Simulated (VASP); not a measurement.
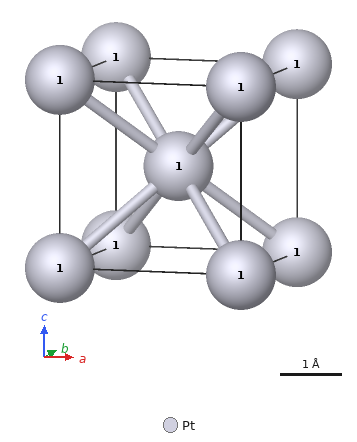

**Figure 1.** The starting structure (ball-and-stick view of the cell 2 times as large as that of the calculation, set on its symmetry axes, seen slightly off an axis; atoms are numbered from 1 in the order of the input).

Run report: Pt, geometry relaxation (part 1 of 2)

System: Pt (Im-3m, 1 atom in the cell).
Method: Kohn-Sham DFT of a periodic cell, r2SCAN with rVV10, VASP PAW PBE potentials, recommended, no spin polarisation (VASP 6.6.1).

**INCAR**
```
SYSTEM = Pt
PREC     = Accurate       ! precision mode
ENCUT    = 600            ! plane-wave cutoff, eV
EDIFF    = 1E-7           ! SCF threshold, eV
ISMEAR   = 0              ! smearing method
SIGMA    = 0.1            ! smearing width, eV
LREAL    = .False.        ! projectors in reciprocal space
LASPH    = .True.         ! aspherical terms in the spheres
NELM     = 80             ! most SCF steps
ALGO     = Normal         ! electronic algorithm
ISIF     = 3              ! what is computed and relaxed
LWAVE    = .False.        ! write WAVECAR
LCHARG   = .False.        ! write CHGCAR
METAGGA  = R2SCAN         ! meta-GGA
LMIXTAU  = .True.       
LUSE_VDW = .True.       
IVDW_NL  = 2            
BPARAM   = 11.95        
CPARAM   = 0.0093       
IBRION   = 2              ! ionic algorithm
NSW      = 90             ! ionic steps
EDIFFG   = -0.005         ! ionic threshold
```

**KPOINTS**
```
Automatic mesh
0
Gamma
  18 18 18
  0 0 0
```

**POSCAR**
```
Pt
1.0
   -1.5570610900      1.5570610900      1.5570610900
    1.5570610900     -1.5570610900      1.5570610900
    1.5570610900      1.5570610900     -1.5570610900
Pt
1
Direct
    0.0000000000      0.0000000000      0.0000000000
```

Launch command:
```bash
cat potpaw_PBE.64/Pt/POTCAR > POTCAR
mpirun -np 1 vasp_std > vasp.out
```

**OSZICAR**
```
N       E                     dE             d eps       ncg     rms          rms(c)
DAV:   1    -0.420550511302E+01   -0.42055E+01   -0.62694E+03  3582   0.121E+03
DAV:   2    -0.539975294203E+02   -0.49792E+02   -0.47956E+02  3742   0.209E+02
DAV:   3    -0.544972835325E+02   -0.49975E+00   -0.49677E+00  4068   0.215E+01
DAV:   4    -0.544991535852E+02   -0.18701E-02   -0.18699E-02  3840   0.141E+00
DAV:   5    -0.544991692824E+02   -0.15697E-04   -0.15697E-04  3808   0.121E-01    0.130E+01
DAV:   6    -0.507960806781E+02    0.37031E+01   -0.35911E+00  3538   0.161E+01    0.612E+00
DAV:   7    -0.511051752804E+02   -0.30909E+00   -0.61200E-01  3521   0.455E+00    0.447E+00
DAV:   8    -0.512132628926E+02   -0.10809E+00   -0.37478E-01  3532   0.391E+00    0.103E+00
DAV:   9    -0.512502570835E+02   -0.36994E-01   -0.51906E-02  3544   0.156E+00    0.170E-01
DAV:  10    -0.512535008830E+02   -0.32438E-02   -0.33099E-03  3579   0.412E-01    0.663E-02
DAV:  11    -0.512531030458E+02    0.39784E-03   -0.41551E-04  3751   0.205E-01    0.779E-02
DAV:  12    -0.512537842646E+02   -0.68122E-03   -0.51260E-04  3585   0.156E-01    0.390E-03
DAV:  13    -0.512537878556E+02   -0.35910E-05   -0.22111E-05  3797   0.430E-02    0.767E-03
DAV:  14    -0.512537894192E+02   -0.15637E-05   -0.24257E-06  3654   0.117E-02    0.147E-03
DAV:  15    -0.512537899918E+02   -0.57252E-06   -0.48658E-07  3642   0.583E-03    0.526E-04
DAV:  16    -0.512537900467E+02   -0.54921E-07   -0.97773E-08  1820   0.274E-03
   1 F= -.51253790E+02 E0= -.51252412E+02  d E =-.512538E+02
       N       E                     dE             d eps       ncg     rms          rms(c)
DAV:   1    -0.516924190828E+02   -0.43863E+00   -0.11739E+01  3535   0.362E+01    0.426E+00
DAV:   2    -0.511858459111E+02    0.50657E+00   -0.20272E+00  3533   0.109E+01    0.187E+00
DAV:   3    -0.512152525382E+02   -0.29407E-01   -0.53901E-02  3641   0.233E+00    0.158E+00
DAV:   4    -0.511909529959E+02    0.24300E-01   -0.24760E-01  3592   0.298E+00    0.825E-01
DAV:   5    -0.512214146217E+02   -0.30462E-01   -0.90152E-02  3517   0.201E+00    0.116E-01
DAV:   6    -0.512215708046E+02   -0.15618E-03   -0.12409E-03  3742   0.341E-01    0.302E-02
DAV:   7    -0.512217240907E+02   -0.15329E-03   -0.10545E-04  3572   0.124E-01    0.160E-02
DAV:   8    -0.512217356713E+02   -0.11581E-04   -0.16428E-05  3611   0.353E-02    0.695E-03
DAV:   9    -0.512217398419E+02   -0.41707E-05   -0.57677E-06  3570   0.232E-02    0.183E-03
DAV:  10    -0.512217400459E+02   -0.20395E-06   -0.12151E-07  3011   0.440E-03    0.168E-03
DAV:  11    -0.512217397954E+02    0.25051E-06   -0.80158E-08  1783   0.241E-03    0.384E-04
DAV:  12    -0.512217398739E+02   -0.78526E-07   -0.45023E-08  1820   0.214E-03
   2 F= -.51221740E+02 E0= -.51219947E+02  d E =0.320502E-01
       N       E                     dE             d eps       ncg     rms          rms(c)
DAV:   1    -0.515054021103E+02   -0.28366E+00   -0.62180E+00  3534   0.265E+01    0.350E+00
DAV:   2    -0.512463180813E+02    0.25908E+00   -0.92523E-01  3536   0.772E+00    0.845E-01
DAV:   3    -0.512536635111E+02   -0.73454E-02   -0.32235E-02  3646   0.187E+00    0.788E-01
DAV:   4    -0.512579635320E+02   -0.43000E-02   -0.10323E-02  3994   0.621E-01    0.502E-01
DAV:   5    -0.512583406457E+02   -0.37711E-03   -0.15538E-03  3937   0.322E-01    0.586E-02
DAV:   6    -0.512585978670E+02   -0.25722E-03   -0.84569E-04  3611   0.325E-01    0.181E-02
DAV:   7    -0.512586954088E+02   -0.97542E-04   -0.82701E-05  3573   0.112E-01    0.132E-02
DAV:   8    -0.512586953030E+02    0.10575E-06   -0.15907E-05  3616   0.320E-02    0.193E-03
DAV:   9    -0.512586964626E+02   -0.11596E-05   -0.37420E-07  3566   0.817E-03    0.470E-04
DAV:  10    -0.512586965108E+02   -0.48244E-07   -0.12549E-08  1764   0.164E-03
   3 F= -.51258697E+02 E0= -.51257215E+02  d E =-.490646E-02
       N       E                     dE             d eps       ncg     rms          rms(c)
DAV:   1    -0.512587106225E+02   -0.14160E-04   -0.31361E-04  3532   0.189E-01    0.236E-02
DAV:   2    -0.512586979145E+02    0.12708E-04   -0.49151E-05  3530   0.552E-02    0.756E-03
DAV:   3    -0.512586986942E+02   -0.77973E-06   -0.17156E-06  3639   0.133E-02    0.684E-03
DAV:   4    -0.512586989658E+02   -0.27164E-06   -0.15066E-06  3254   0.749E-03    0.307E-03
DAV:   5    -0.512586990018E+02   -0.35923E-07   -0.11970E-07  1788   0.330E-03
   4 F= -.51258699E+02 E0= -.51257220E+02  d E =-.490896E-02
```

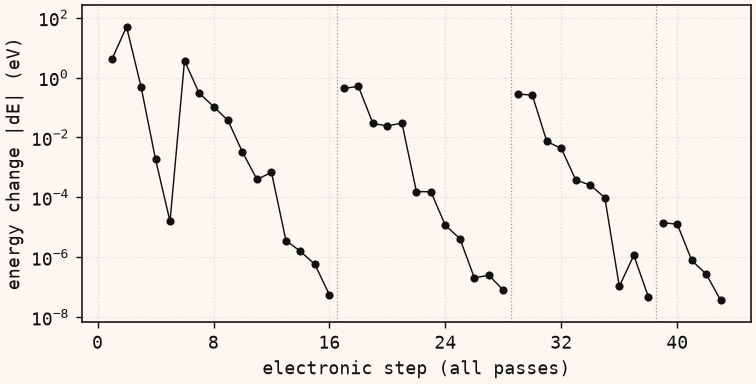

**Figure 2.** Convergence of the self-consistent field: energy change |dE| against the electronic step. Each stretch between dotted lines is the SCF of one geometry step of a relaxation. The 4 ionic steps take 5 to 16 electronic steps each. The density is held fixed in the first few steps, and dE rises again when its update begins.

**Parts of OUTCAR**
```
SYSTEM = Pt
   PREC = Accurate
   ENCUT = 600
   EDIFF = 1E-7
   ISMEAR = 0
   LREAL = .False.
   LASPH = .True.
   NELM = 80
   ISIF = 3
   METAGGA = R2SCAN
   IVDW_NL = 2
   BPARAM = 11.95
   IBRION = 2
   NSW = 90
   EDIFFG = -0.005

 ion  position               nearest neighbor table
   1  0.000  0.000  0.000-

  LATTYP: Found a body centered cubic cell.
 ALAT       =     3.1141221800

  Lattice vectors:

 A1 = (  -1.5570610900,   1.5570610900,   1.5570610900)
 A2 = (   1.5570610900,  -1.5570610900,   1.5570610900)
 A3 = (   1.5570610900,   1.5570610900,  -1.5570610900)

Analysis of symmetry for initial positions (statically):
=====================================================================
 Subroutine PRICEL returns:
 Original cell was already a primitive cell.

 Routine SETGRP: Setting up the symmetry group for a
 body centered cubic supercell.

 Subroutine GETGRP returns: Found 48 space group operations
 (whereof 48 operations were pure point group operations)
 out of a pool of 48 trial point group operations.

The static configuration has the point symmetry O_h .

Analysis of symmetry for dynamics (positions and initial velocities):
=====================================================================
 Subroutine PRICEL returns:
 Original cell was already a primitive cell.

 Routine SETGRP: Setting up the symmetry group for a
 body centered cubic supercell.

 Subroutine GETGRP returns: Found 48 space group operations
 (whereof 48 operations were pure point group operations)
 out of a pool of 48 trial point group operations.

The dynamic configuration has the point symmetry O_h .

 Subroutine INISYM returns: Found 48 space group operations
 (whereof 48 operations are pure point group operations),
 and found     1 'primitive' translations

----------------------------------------------------------------------------------------

                                     Primitive cell

  volume of cell :      15.1000

  direct lattice vectors                    reciprocal lattice vectors
    -1.557061090  1.557061090  1.557061090     0.000000000  0.321117780  0.321117780
     1.557061090 -1.557061090  1.557061090     0.321117780  0.000000000  0.321117780
     1.557061090  1.557061090 -1.557061090     0.321117780  0.321117780  0.000000000

  length of vectors
     2.696908918  2.696908918  2.696908918     0.454129119  0.454129119  0.454129119

  position of ions in fractional coordinates (direct lattice)
     0.000000000  0.000000000  0.000000000

  ion indices of the primitive-cell ions
   primitive index   ion index
                 1           1

----------------------------------------------------------------------------------------

 KPOINTS: Automatic mesh

Automatic generation of k-mesh.
 Grid dimensions read from file:
 generate k-points for:   18   18   18

 Generating k-lattice:

  Cartesian coordinates                     Fractional coordinates (reciprocal lattice)
     0.000000000  0.017839877  0.017839877     0.055555556  0.000000000  0.000000000
     0.017839877  0.000000000  0.017839877     0.000000000  0.055555556  0.000000000
     0.017839877  0.017839877  0.000000000     0.000000000  0.000000000  0.055555556

  Length of vectors
     0.025229396  0.025229396  0.025229396

  Shift w.r.t. Gamma in fractional coordinates (k-lattice)
     0.000000000  0.000000000  0.000000000

 Subroutine IBZKPT returns following result:
 ===========================================

 Found    195 irreducible k-points:

 Following reciprocal coordinates:
            Coordinates               Weight
  0.000000  0.000000  0.000000      1.000000
  0.055556  0.000000  0.000000     12.000000
  0.111111  0.000000  0.000000     12.000000
  0.166667  0.000000  0.000000     12.000000
  0.222222  0.000000  0.000000     12.000000
  0.277778  0.000000  0.000000     12.000000
  0.333333  0.000000  0.000000     12.000000
  0.388889  0.000000  0.000000     12.000000
  0.444444  0.000000  0.000000     12.000000
  0.500000  0.000000  0.000000      6.000000
  0.055556  0.055556  0.000000     24.000000
  0.111111  0.055556  0.000000     48.000000
  0.166667  0.055556  0.000000     48.000000
  0.222222  0.055556 -0.000000     48.000000
  0.277778  0.055556 -0.000000     48.000000
  0.333333  0.055556  0.000000     48.000000
  0.388889  0.055556  0.000000     48.000000
  0.444444  0.055556  0.000000     48.000000
  0.111111  0.111111  0.000000     24.000000
  0.166667  0.111111  0.000000     48.000000
  0.222222  0.111111 -0.000000     48.000000
  0.277778  0.111111  0.000000     48.000000
  0.333333  0.111111  0.000000     48.000000
  0.388889  0.111111  0.000000     48.000000
 [... further k-points ...]
   k-points           NKPTS =    195   k-points in BZ     NKDIM =    195   number of bands    NBANDS=      9
   number of dos      NEDOS =    301   number of ions     NIONS =      1
   total plane-waves  NPLWV =  13824
   dimension x,y,z NGX =    24 NGY =   24 NGZ =   24
   dimension x,y,z NGXF=    48 NGYF=   48 NGZF=   48
   ions per type =               1
   NGX,Y,Z   is equivalent  to a cutoff of  14.79, 14.79, 14.79 a.u.
   NGXF,Y,Z  is equivalent  to a cutoff of  29.59, 29.59, 29.59 a.u.
 SYSTEM =  Pt
   PREC   = accura    normal or accurate (medium, high low for compatibility)
   ISTART =      0    job   : 0-new  1-cont  2-samecut
   ICHARG =      2    charge: 1-file 2-atom 10-const
   ISPIN  =      1    spin polarized calculation?
   LNONCOLLINEAR =      F non collinear calculations
   LSORBIT =      F    spin-orbit coupling
   LASPH  =      T    aspherical Exc in radial PAW
   ENCUT  =  600.0 eV  44.10 Ry    6.64 a.u.   5.39  5.39  5.39*2*pi/ulx,y,z
   NELM   =     80;   NELMIN=  2; NELMDL= -5     # of ELM steps
   EDIFF  = 0.1E-06   stopping-criterion for ELM
   LREAL  =      F    real-space projection
   EDIFFG = -.5E-02   stopping-criterion for IOM
   NSW    =     90    number of steps for IOM
   IBRION =      2    ionic relax: 0-MD 1-quasi-New 2-CG
   NFREE  =      1    steps in history (QN), initial steepest desc. (CG)
   ISIF   =      3    stress and relaxation
   ISYM   =      2    0-nonsym 1-usesym 2-fastsym
   POTIM  = 0.5000    time-step for ionic-motion
   TEBEG  =    0.0;   TEEND  =   0.0 temperature during run
   PSTRESS=    0.0 pullay stress
   NELECT =      10.0000    total number of electrons
   NUPDOWN=      -1.0000    fix difference up-down
   EMIN   =  10.00;   EMAX   =-10.00  energy-range for DOS
   EFERMI =   0.00;   METHOD = LEGACY
   ISMEAR =     0;   SIGMA  =   0.10  broadening in eV -4-tet -1-fermi 0-gaus
   EFERMI_NEDOS =   21; number of points for ismear=-14 and -15
   IALGO  =     38    algorithm
   IMIX   =      4    mixing-type and parameters
     AMIX     =   0.40;   BMIX     =  1.00
     AMIX_MAG =   1.60;   BMIX_MAG =  1.00
  volume/ion in A,a.u.               =      15.10       101.90
  Fermi-wavevector in a.u.,A,eV,Ry     =   1.426973  2.696589 27.704901  2.036253
  Thomas-Fermi vector in A             =   2.547193
   LORBIT       =      0    0 simple, 1 ext, 2 COOP (PROOUT), +10 PAW based schemes
   METAGGA = R2SCAN    functional components
   LHFCALC =     F    Hartree Fock is set to
   AEXX    =    0.0000 exact exchange contribution
   IVDW_NL    =     2    kernel type
   BPARAM     =11.9500
   IVDW    =     0    specifies the selected vdW correction
   LEPSILON=     F    determine dielectric tensor
   LRPA    =     F    only Hartree local field effects (RPA)
 conjugate gradient relaxation of ions
 non-spin polarized calculation
 Gauss-broadening in eV      SIGMA  =   0.10
  energy-cutoff  :      600.00
  volume of cell :       15.10
 maximum number of plane-waves:       531
 NGX is ok and might be reduce to    24
   NGX = 11   NGY = 11   NGZ = 11

--------------------------------------- Ionic step        1  -------------------------------------------

 number of electron      10.0000001 magnetization

 Free energy of the ion-electron system (eV)
  ---------------------------------------------------
  ext. energy  EPLUGINS =         0.00000000
  ---------------------------------------------------
  free energy    TOTEN  =       -51.25379005 eV

  energy without entropy =      -51.25103362  energy(sigma->0) =      -51.25241183

------------------------ aborting loop because EDIFF is reached ----------------------------------------
```

The VASP run behind this took 4.9 min of wall time on one MPI rank of AMD EPYC 9R45 (Zen 5). The host was shared with other jobs, which can slow a run.
